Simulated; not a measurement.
**BH8N3O: two geometries relaxed**

Are the two ends of the reaction (ligand exchange) separate minima, and which lies lower? Each is relaxed from a guess. Meant to form: B1–N10, H13–O2; to break: B1–O2, H13–N10. The start is a guess near the saddle point, from which both ends are pulled out.

All numbers below are computed with an electronic-structure code (RHF/6-31G*).

### Step 1. Starting point

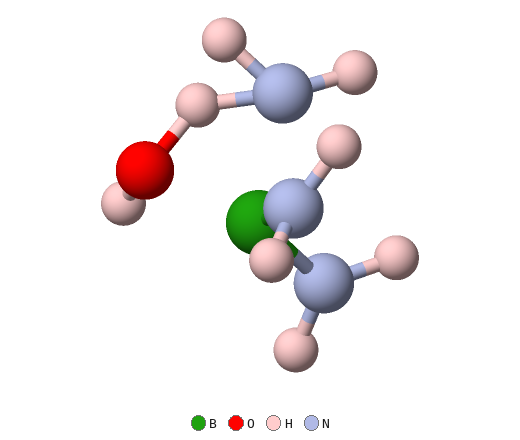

The starting structure, seen from a free direction (boron green, oxygen red, hydrogen pink, nitrogen light blue).

As a file:

```xyz
13

B     0.0000    0.0000    0.0000
O     0.0000    0.0000    1.7600
H    -0.9095   -0.2814    2.0971
N     1.3423    0.0000   -0.7750
H     1.8089   -0.9179   -1.0268
H     1.7937    0.9179   -1.0532
N    -1.3423    0.0000   -0.7750
H    -2.0112   -0.8164   -0.6764
H    -1.5914    0.8164   -1.4036
N     0.0829    1.7537    0.5833
H     0.4765    1.9752    1.5423
H    -0.2631    2.5370   -0.0414
H     0.0529    1.1189    1.5507
```

### Step 2. Pulling towards end A

Springs on the bonds that form and break draw the guess towards this end; the thresholds are loose.

Input file input.yaml:

```yaml
crystal:
  periodic: [false, false, false]
  atoms:
    - { symbol: B, position_ang: [0.0, 0.0, 0.0] }
    - { symbol: O, position_ang: [0.0, 0.0, 1.76] }
    - { symbol: H, position_ang: [-0.9095, -0.2814, 2.0971] }
    - { symbol: "N", position_ang: [1.3423, 0.0, -0.775] }
    - { symbol: H, position_ang: [1.8089, -0.9179, -1.0268] }
    - { symbol: H, position_ang: [1.7937, 0.9179, -1.0532] }
    - { symbol: "N", position_ang: [-1.3423, 0.0, -0.775] }
    - { symbol: H, position_ang: [-2.0112, -0.8164, -0.6764] }
    - { symbol: H, position_ang: [-1.5914, 0.8164, -1.4036] }
    - { symbol: "N", position_ang: [0.0829, 1.7537, 0.5833] }
    - { symbol: H, position_ang: [0.4765, 1.9752, 1.5423] }
    - { symbol: H, position_ang: [-0.2631, 2.537, -0.0414] }
    - { symbol: H, position_ang: [0.0529, 1.1189, 1.5507] }
basis:
  gaussian: { orbitals: "6-31G*" }
hamiltonian:
  xc: hf
relax:
  f_tol: 0.15
  max_steps: 25
  restrain:
    - { distance: [0, 9], at: 2.75, k: 30.0 }
    - { distance: [12, 1], at: 2.21, k: 30.0 }
    - { distance: [0, 1], at: 1.41, k: 30.0 }
    - { distance: [12, 9], at: 1.06, k: 30.0 }
output:
  orbitals: {}
```

Command:

```sh
$ dft run input.yaml --threads 1 --pin off --max-ram 2048MiB --backend cpu --events-out ev --progress --plain --runs-dir out
```

Standard output, cut to the lines that bear on the results:

```text
Warning: RAYON_NUM_THREADS=1 ignored (pool sized by the plan → 1); use --threads N
[...]
Functional definition: HF
[...]
1056 factors; integrals over basis functions are off by at most 4.4e-4 eV
[...]
mean field -7275.39260170 eV, -267.3657466742 hartree, gradient 1.3e-5 eV, S^2 0.000000; 0 other end points of the search recorded, 0 dependent functions left out
[...]
reference -7275.39260170 eV, -267.3657466742 hartree; 21, 21 occupied and 70, 70 virtual orbitals, 1056 factors
relax step   1: F+E_penalty+E_count = -7275.39260170 eV  Δ(F+E_penalty+E_count) = +0.000e0 eV  max|allowed force component| = 6.064e0 eV/Å  E_restraint = 31.31785525 eV  max|allowed force component, restraints' pulls added| = 3.637e1 eV/Å  Δτ_max = 0.0000 Å  (36 SCF iters, accepted)
[...]
relax step   4: F+E_penalty+E_count = -7278.50908098 eV  Δ(F+E_penalty+E_count) = -1.748e0 eV  max|allowed force component| = 5.330e0 eV/Å  E_restraint = 1.43383950 eV  max|allowed force component, restraints' pulls added| = 5.765e0 eV/Å  Δτ_max = 0.1949 Å  (32 SCF iters, accepted)
[...]
relax step   7: F+E_penalty+E_count = -7282.52191915 eV  Δ(F+E_penalty+E_count) = -5.613e-1 eV  max|allowed force component| = 1.610e0 eV/Å  E_restraint = 0.02229867 eV  max|allowed force component, restraints' pulls added| = 1.048e0 eV/Å  Δτ_max = 0.1932 Å  (30 SCF iters, accepted)
[...]
relax step  10: F+E_penalty+E_count = -7283.12953674 eV  Δ(F+E_penalty+E_count) = -9.094e-2 eV  max|allowed force component| = 2.169e0 eV/Å  E_restraint = 0.01766091 eV  max|allowed force component, restraints' pulls added| = 2.169e0 eV/Å  Δτ_max = 0.1945 Å  (30 SCF iters, accepted)
[...]
relax step  13: F+E_penalty+E_count = -7283.44099480 eV  Δ(F+E_penalty+E_count) = -2.943e-2 eV  max|allowed force component| = 1.043e0 eV/Å  E_restraint = 0.02144749 eV  max|allowed force component, restraints' pulls added| = 4.809e-1 eV/Å  Δτ_max = 0.1639 Å  (31 SCF iters, accepted)
[...]
relax step  14: F+E_penalty+E_count = -7283.44305499 eV  Δ(F+E_penalty+E_count) = -2.060e-3 eV  max|allowed force component| = 1.277e0 eV/Å  E_restraint = 0.01348535 eV  max|allowed force component, restraints' pulls added| = 1.089e0 eV/Å  Δτ_max = 0.1955 Å  (31 SCF iters, accepted)
```

### Step 3. The output, continued: pulled along the bonds that form and break, towards end A

Output, continued:

```text
  distance B 0 - N 9 = 2.7643 Å
  distance H 12 - O 1 = 2.2197 Å
  distance B 0 - O 1 = 1.4006 Å
  distance H 12 - N 9 = 1.0374 Å
relax step  15: F+E_penalty+E_count = -7283.51170218 eV  Δ(F+E_penalty+E_count) = -6.865e-2 eV  max|allowed force component| = 8.989e-1 eV/Å  E_restraint = 0.02344310 eV  max|allowed force component, restraints' pulls added| = 2.755e-1 eV/Å  Δτ_max = 0.2000 Å  (31 SCF iters, accepted)
  distance B 0 - N 9 = 2.7636 Å
  distance H 12 - O 1 = 2.2137 Å
  distance B 0 - O 1 = 1.3969 Å
  distance H 12 - N 9 = 1.0255 Å
relax step  16: F+E_penalty+E_count = -7283.52620238 eV  Δ(F+E_penalty+E_count) = -1.450e-2 eV  max|allowed force component| = 9.140e-1 eV/Å  E_restraint = 0.02413806 eV  max|allowed force component, restraints' pulls added| = 1.183e-1 eV/Å  Δτ_max = 0.2000 Å  (30 SCF iters, accepted)
  distance B 0 - N 9 = 2.7641 Å
  distance H 12 - O 1 = 2.2128 Å
  distance B 0 - O 1 = 1.3985 Å
  distance H 12 - N 9 = 1.0243 Å
relax step  17: F+E_penalty+E_count = -7283.47759669 eV  Δ(F+E_penalty+E_count) = +4.861e-2 eV  max|allowed force component| = 1.509e0 eV/Å  E_restraint = 0.02232267 eV  max|allowed force component, restraints' pulls added| = 1.278e0 eV/Å  Δτ_max = 0.1952 Å  (31 SCF iters, rejected (line search))
  distance B 0 - N 9 = 2.7676 Å
  distance H 12 - O 1 = 2.2125 Å
  distance B 0 - O 1 = 1.3991 Å
  distance H 12 - N 9 = 1.0275 Å
relax step  18: F+E_penalty+E_count = -7283.52638946 eV  Δ(F+E_penalty+E_count) = -1.871e-4 eV  max|allowed force component| = 1.053e0 eV/Å  E_restraint = 0.01972453 eV  max|allowed force component, restraints' pulls added| = 2.614e-1 eV/Å  Δτ_max = 0.0953 Å  (31 SCF iters, accepted)
  distance B 0 - N 9 = 2.7660 Å
  distance H 12 - O 1 = 2.2124 Å
  distance B 0 - O 1 = 1.3976 Å
  distance H 12 - N 9 = 1.0300 Å
relax step  19: F+E_penalty+E_count = -7283.53898670 eV  Δ(F+E_penalty+E_count) = -1.260e-2 eV  max|allowed force component| = 9.551e-1 eV/Å  E_restraint = 0.02363017 eV  max|allowed force component, restraints' pulls added| = 1.438e-1 eV/Å  Δτ_max = 0.0999 Å  (31 SCF iters, accepted)
  distance B 0 - N 9 = 2.7657 Å
  distance H 12 - O 1 = 2.2122 Å
  distance B 0 - O 1 = 1.3973 Å
  distance H 12 - N 9 = 1.0259 Å
[...]
1056 factors; integrals over basis functions are off by at most 4.5e-4 eV
mean field -7283.53957197 eV, -267.6651423095 hartree, gradient 1.5e-5 eV, S^2 0.000000; 0 other end points of the search recorded, 0 dependent functions left out
the calculation of the forces begins
reference -7283.53957197 eV, -267.6651423095 hartree; 21, 21 occupied and 70, 70 virtual orbitals, 1056 factors
relax step  20: F+E_penalty+E_count = -7283.53957197 eV  Δ(F+E_penalty+E_count) = -5.853e-4 eV  max|allowed force component| = 1.125e0 eV/Å  E_restraint = 0.02370366 eV  max|allowed force component, restraints' pulls added| = 5.646e-1 eV/Å  Δτ_max = 0.1463 Å  (31 SCF iters, accepted)
  distance B 0 - N 9 = 2.7655 Å
  distance H 12 - O 1 = 2.2122 Å
  distance B 0 - O 1 = 1.3971 Å
  distance H 12 - N 9 = 1.0258 Å
these checks for a lower state are left out or cut short: starts, cluster_reference, orbital_swaps, neighbouring_geometries, increment
1056 factors; integrals over basis functions are off by at most 4.3e-4 eV
mean field -7283.56861690 eV, -267.6662096909 hartree, gradient 2.3e-5 eV, S^2 0.000000; 0 other end points of the search recorded, 0 dependent functions left out
the calculation of the forces begins
reference -7283.56861690 eV, -267.6662096909 hartree; 21, 21 occupied and 70, 70 virtual orbitals, 1056 factors
relax step  21: F+E_penalty+E_count = -7283.56861690 eV  Δ(F+E_penalty+E_count) = -2.904e-2 eV  max|allowed force component| = 8.507e-1 eV/Å  E_restraint = 0.02746864 eV  max|allowed force component, restraints' pulls added| = 2.455e-1 eV/Å  Δτ_max = 0.2000 Å  (29 SCF iters, accepted)
  distance B 0 - N 9 = 2.7680 Å
  distance H 12 - O 1 = 2.2127 Å
  distance B 0 - O 1 = 1.3949 Å
  distance H 12 - N 9 = 1.0243 Å
these checks for a lower state are left out or cut short: starts, cluster_reference, orbital_swaps, neighbouring_geometries, increment
1056 factors; integrals over basis functions are off by at most 4.4e-4 eV
mean field evaluation 160: about -7283.5805 eV, gradient 1.5e-5 eV
mean field -7283.58051623 eV, -267.6666469833 hartree, gradient 1.8e-5 eV, S^2 0.000000; 0 other end points of the search recorded, 0 dependent functions left out
the calculation of the forces begins
reference -7283.58051623 eV, -267.6666469833 hartree; 21, 21 occupied and 70, 70 virtual orbitals, 1056 factors
relax step  22: F+E_penalty+E_count = -7283.58051623 eV  Δ(F+E_penalty+E_count) = -1.190e-2 eV  max|allowed force component| = 9.350e-1 eV/Å  E_restraint = 0.02176295 eV  max|allowed force component, restraints' pulls added| = 3.079e-1 eV/Å  Δτ_max = 0.2000 Å  (31 SCF iters, accepted)
  distance B 0 - N 9 = 2.7613 Å
  distance H 12 - O 1 = 2.2122 Å
  distance B 0 - O 1 = 1.3986 Å
  distance H 12 - N 9 = 1.0255 Å
these checks for a lower state are left out or cut short: starts, cluster_reference, orbital_swaps, neighbouring_geometries, increment
1056 factors; integrals over basis functions are off by at most 4.4e-4 eV
mean field -7283.59958111 eV, -267.6673476046 hartree, gradient 1.8e-5 eV, S^2 0.000000; 0 other end points of the search recorded, 0 dependent functions left out
the calculation of the forces begins
reference -7283.59958111 eV, -267.6673476046 hartree; 21, 21 occupied and 70, 70 virtual orbitals, 1056 factors
relax step  23: F+E_penalty+E_count = -7283.59958111 eV  Δ(F+E_penalty+E_count) = -1.906e-2 eV  max|allowed force component| = 8.805e-1 eV/Å  E_restraint = 0.02475077 eV  max|allowed force component, restraints' pulls added| = 1.145e-1 eV/Å  Δτ_max = 0.2000 Å  (31 SCF iters, accepted)
  distance B 0 - N 9 = 2.7636 Å
  distance H 12 - O 1 = 2.2133 Å
  distance B 0 - O 1 = 1.3948 Å
  distance H 12 - N 9 = 1.0250 Å
1056 factors; integrals over basis functions are off by at most 4.4e-4 eV
mean field -7283.59958111 eV, -267.6673476046 hartree, gradient 1.8e-5 eV, S^2 0.000000; 1 other end points of the search recorded, 0 dependent functions left out
the calculation of the forces begins
reference -7283.59958111 eV, -267.6673476046 hartree; 21, 21 occupied and 70, 70 virtual orbitals, 1056 factors
Total energy: -7283.59958111 eV, -267.6673476046 hartree
Atom 0 at    -0.034602    -0.282135    -0.103129 Å, force    -0.109654    -0.534470     0.269760 eV/Å
Atom 1 at    -0.072354    -0.661199     1.238603 Å, force     0.107301    -0.001780    -0.474450 eV/Å
Atom 2 at    -0.925242    -0.975461     1.494592 Å, force    -0.067418     0.013077     0.033157 eV/Å
Atom 3 at     1.253100    -0.111631    -0.668000 Å, force    -0.024243     0.059159     0.060575 eV/Å
Atom 4 at     2.066784    -0.409028    -0.181558 Å, force     0.049210    -0.021429     0.006727 eV/Å
Atom 5 at     1.412387     0.133774    -1.616010 Å, force     0.019618     0.000911    -0.075911 eV/Å
Atom 6 at    -1.241082    -0.198705    -0.869679 Å, force     0.038856    -0.052537     0.011884 eV/Å
Atom 7 at    -2.052307     0.153697    -0.409145 Å, force    -0.006098     0.017481     0.013963 eV/Å
Atom 8 at    -1.188990     0.168055    -1.794123 Å, force     0.004144     0.013129    -0.059023 eV/Å
Atom 9 at    -0.151369     2.249728     0.998533 Å, force     0.273089    -0.302480     0.833693 eV/Å
Atom 10 at     0.692904     2.467226     0.498733 Å, force    -0.109259    -0.009074     0.079483 eV/Å
Atom 11 at    -0.406797     3.063698     1.531533 Å, force     0.070325    -0.062500    -0.052891 eV/Å
Atom 12 at     0.087268     1.505380     1.661650 Å, force    -0.245872     0.880512    -0.646967 eV/Å
Dipole moment:     0.052491     0.267254    -0.040598 e Å
```

It took 40 s on 1 thread of Arm Neoverse V2, shared host; peak memory 0.17 GiB.

Step by step:

```
step  energy from step 1 (eV)  largest force component (eV/Å)
   1                   0.0000                          6.0641
   2                  -0.6101                          5.1583
   3                  -1.3682                          6.2817
   4                  -3.1165                          5.3295
   5                  -5.2731                          4.6230
   6                  -6.5680                          3.0284
   7                  -7.1293                          1.6096
   8                  -7.3945                          1.2516
   9                  -7.6460                          1.1438
  10                  -7.7369                          2.1692
  11                  -7.9227                          1.1319
  12                  -8.0190                          1.0222
  13                  -8.0484                          1.0428
  14                  -8.0505                          1.2771
  15                  -8.1191                          0.8989
  16                  -8.1336                          0.9140
 17x                  -8.0850                          1.5092
  18                  -8.1338                          1.0531
  19                  -8.1464                          0.9551
  20                  -8.1470                          1.1249
  21                  -8.1760                          0.8507
  22                  -8.1879                          0.9350
  23                  -8.2070                          0.8805
```

Step 1 is the start. 1 step was tried and not accepted (17; marked x where the table lists them). Energies and forces in the table leave out the springs, which the log lists apart; the run stops on the force with the springs' pull added.

After: Bond lengths: B1–O2 1.395 Å, O2–H3 0.944 Å, B1–N4 1.416 Å, N4–H5 0.994 Å, N4–H6 0.992 Å, B1–N7 1.432 Å, N7–H8 0.997 Å, N7–H9 0.996 Å, N10–H11 1.005 Å, N10–H12 1.006 Å, N10–H13 1.025 Å. Angles: B1–O2–H3 112.1°, O2–B1–N4 116.2°, O2–B1–N7 120.5°, N4–B1–N7 123.1°, B1–N4–H5 120.9°, B1–N4–H6 123.8°, H5–N4–H6 114.2°, B1–N7–H8 117.3°, B1–N7–H9 118.3°, H8–N7–H9 109.9°, H11–N10–H12 107.6°, H11–N10–H13 106.5°, H12–N10–H13 107.7°.

Pairs that crossed the distance rule for bonds on the way: moved apart B1–N10, O2–H13.

[end of part 1 of 2]
